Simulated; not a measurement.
# CH₇GeN: what the fields show

Input

```
crystal:
  periodic: [false, false, false]
  atoms:
    - {symbol: Ge, position_ang: [-0.270665, 0.097498, 0.644361]}
    - {symbol: N, position_ang: [1.466329, -0.527170, 0.703260]}
    - {symbol: C, position_ang: [-0.819459, 0.107232, -1.222524]}
    - {symbol: H, position_ang: [-0.193777, 0.792760, -1.796737]}
    - {symbol: H, position_ang: [-0.439551, 1.518247, 1.244268]}
    - {symbol: H, position_ang: [-1.100794, -0.888858, 1.487003]}
    - {symbol: H, position_ang: [1.796495, -0.722425, 1.638758]}
    - {symbol: H, position_ang: [2.136224, 0.087862, 0.260652]}
    - {symbol: H, position_ang: [-0.717134, -0.893949, -1.642159]}
    - {symbol: H, position_ang: [-1.857668, 0.428800, -1.316880]}
basis:
  gaussian: {orbitals: def2-TZVPP}
hamiltonian: {xc: pbe0, dispersion: d4}
output: {orbitals: {seedname: orbitals}}
```

Run with:

```sh
dft run in.yaml --threads 4 --pin off --events-out ev --progress --plain --max-ram 9574MiB
```

The reactant side of a reaction path; geometry: PBE0-D4/def2-TZVP.

These are results of an electronic-structure code, RKS PBE0-D4/def2-TZVPP, not measurements.

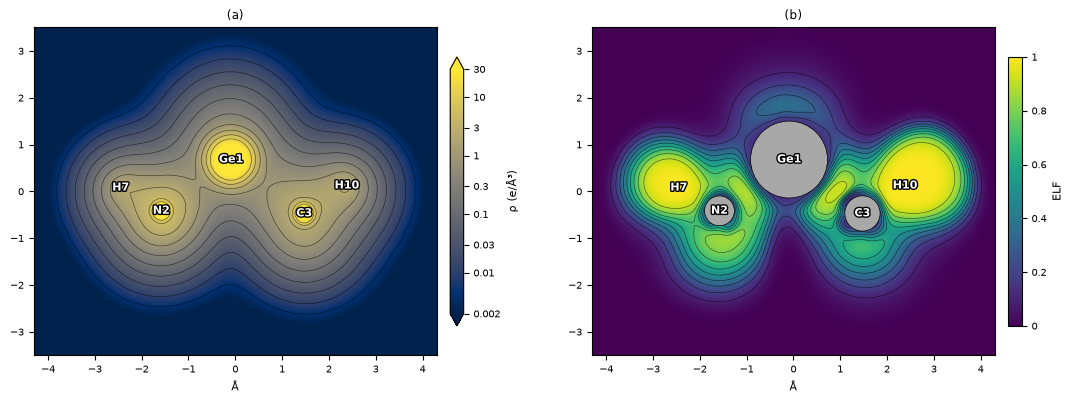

Figure 1. (a) total electron density; (b) electron localisation function on the plane of atoms N2, Ge1 and C3. Grey discs cover the atomic cores in the ELF map.

> Describe what can be read from this map.

The plane passes through Ge, N, C and H nuclei.
Ge–N (1.85 Å): ρ is about 0.96 e/Å³ halfway; the ELF peaks at about 0.90 in the valence shell of N, 0.6 Å from its nucleus, and is about 0.45 at the midpoint.
C–Ge (1.95 Å): ρ at the midpoint is about 0.89 e/Å³; the ELF peaks at about 0.90 in the valence shell of C, 0.7 Å from its nucleus, and is about 0.70 at the midpoint.
N–H (1.01 Å): ρ is about 2.9 e/Å³ halfway; the ELF climbs to about 1 towards the hydrogen, as it does in any bond to H (an ordinary covalent bond to hydrogen).
C–H (1.09 Å): ρ is about 2 e/Å³ halfway; the ELF climbs to about 1 towards the hydrogen: an ordinary covalent bond to hydrogen.

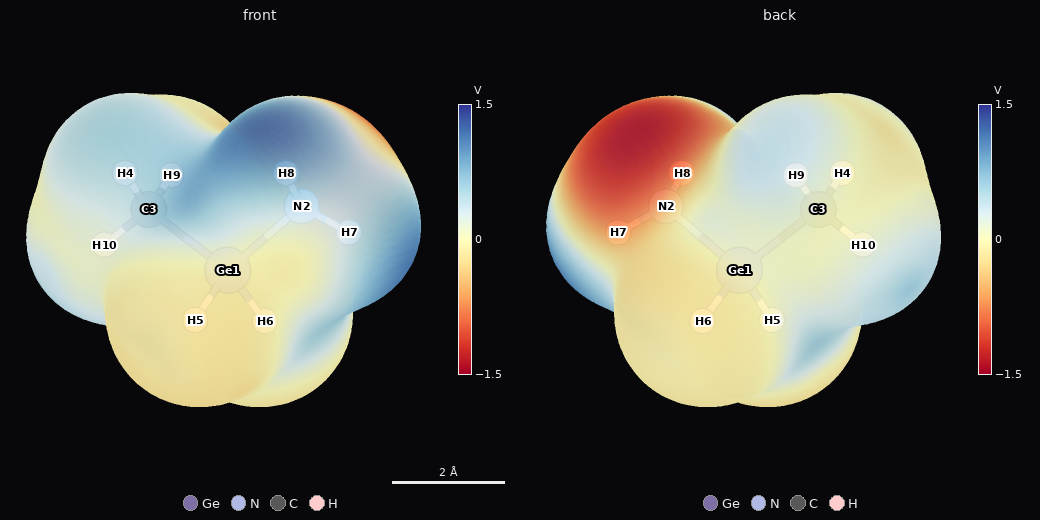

Figure 2. The electrostatic potential painted on the density surface at 0.001 e/bohr³, seen from the front and from behind; the colour scale runs from red (negative) to blue (positive).

> Describe the electrostatic potential map.

The most negative region (about −1.4 V, or −32 kcal/mol for a unit charge) lies over N2, the most positive (about +1.2 V, or +28 kcal/mol for a unit charge) over H7 and H8. N2 is a likely acceptor of a hydrogen bond.

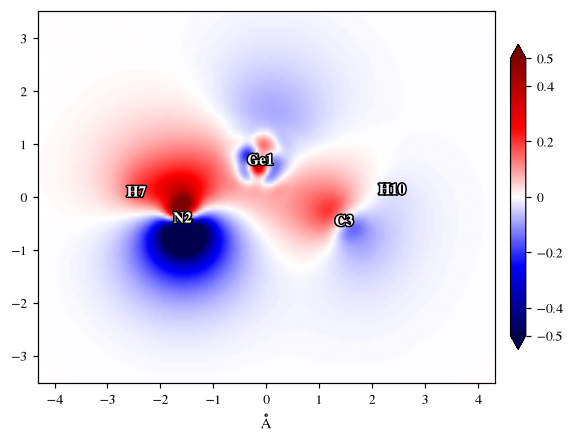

Figure 3. The HOMO on the plane of atoms N2, Ge1 and C3 (values in Å⁻³ᐟ²; the overall sign is arbitrary).

> Describe this orbital and give its energy.

Its weight (Hirshfeld) is mainly on N2 (about 65 %), Ge1 (about 15 %) and H5 (about 10 %). Its energy is −7.16 eV.

Cost: a run of the PBE0-D4/def2-TZVPP calculation behind this (10 atoms in its input) needed 2.9 s on 4 threads of Arm Neoverse V1. The host was shared, and the program was a development build.
